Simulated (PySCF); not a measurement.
## Electronic structure of C4H12OSi (Si(OMe)Me3) in real space

The calculation's input:

```
{"job": {"kind": "nmr", "xc": "PBE0", "basis": "pcSseg-1"}, "charge": 0, "multiplicity": 1}
Si    -0.157601    -0.258138    -0.214517
O     -0.133803    -0.202176     1.463208
C      0.466412     0.810347     2.210463
H      1.546885     0.913659     1.993835
H      0.365243     0.576282     3.282200
H     -0.003974     1.797577     2.038843
C      1.601450    -0.282003    -0.871153
H      2.171855    -1.115035    -0.430949
H      2.136894     0.653779    -0.645088
H      1.608626    -0.408455    -1.965785
C     -1.072102     1.237586    -0.888538
H     -2.079649     1.310695    -0.449924
H     -1.183507     1.167259    -1.982561
H     -0.537874     2.175960    -0.670370
C     -1.054710    -1.840578    -0.633824
H     -2.067219    -1.840849    -0.201680
H     -0.515305    -2.712156    -0.232465
H     -1.147942    -1.966823    -1.723975
```

Command:

```sh
OMP_NUM_THREADS=1 python probes_run.py task.json out
```

Geometry: PBE0-D3(BJ)/def2-SVP.

Level of theory: PySCF 2.14.0, PBE0/pcSseg-1, SCF density, gas phase, non-relativistic.

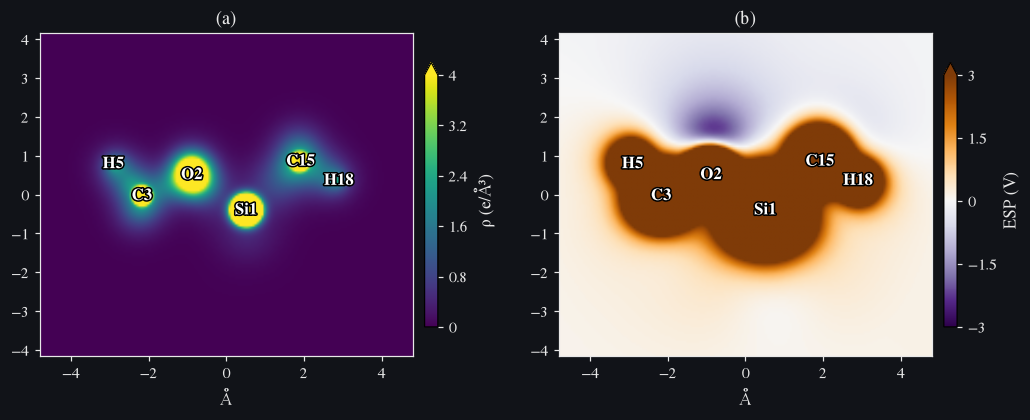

Figure 1. (a) total electron density; (b) electrostatic potential on the plane of atoms O2, C3 and H5.

**Read the bonding off the picture.**

Atoms in the plane: Si, O, C and H. C–O (1.39 Å): ρ at the midpoint is about 2.1 e/Å³, with its minimum of 1.8 e/Å³ about 0.5 Å from C. Si–O (1.68 Å): ρ at the midpoint is about 1.1 e/Å³. C–Si (1.87 Å): ρ at the midpoint is about 0.98 e/Å³. C–H (1.10 Å): ρ is about 2 e/Å³ halfway. In this plane, outside the dense part of the molecule, the potential is most negative (−2.2 V) near O2.

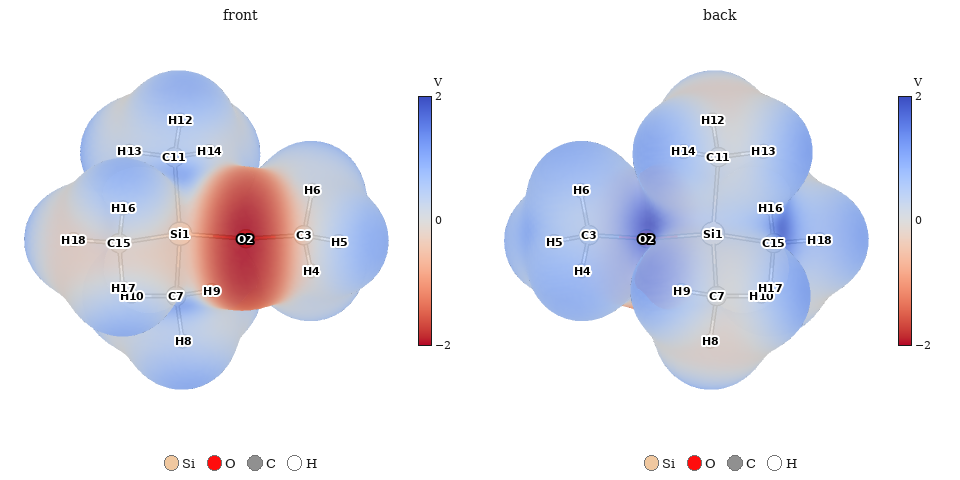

Figure 2. The electrostatic potential painted on the density surface at 0.004 e/bohr³, seen from the front and from behind; red is negative and blue positive.

**Where is the surface potential most negative and most positive?**

The most negative region (about −1.9 V) lies over O2, the most positive (about +1.5 V) over Si1. O2 is a likely acceptor of a hydrogen bond.

**How polar is the molecule by this calculation?**

Its dipole moment is 1.17 D.

Run time: the PBE0/pcSseg-1 NMR shielding run behind this (18 atoms in its input) needed 37 s (wall time) on one thread of Intel Xeon Platinum 8259CL, with a peak memory of 1 GiB. The host was shared, so the time is rough.
